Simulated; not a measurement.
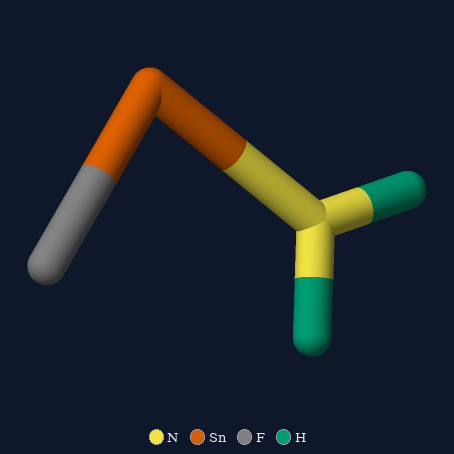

The geometry was computed by an optimisation with PBE-D4/def2-SVP. No frequency run is at hand to confirm it as a minimum.

Draw it as a skeletal formula.

SMILES: [NH2][Sn][F]

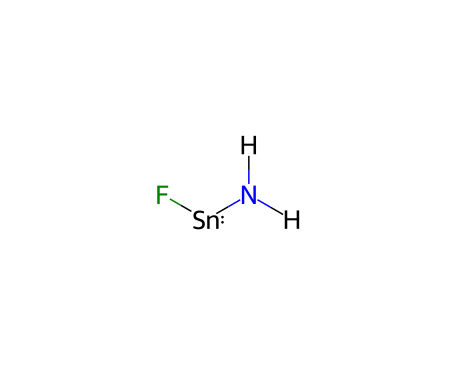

Run time: the run behind this (5 atoms in its input) took 23 s (wall time) on 2 threads (processor not recorded). The program was a development build.
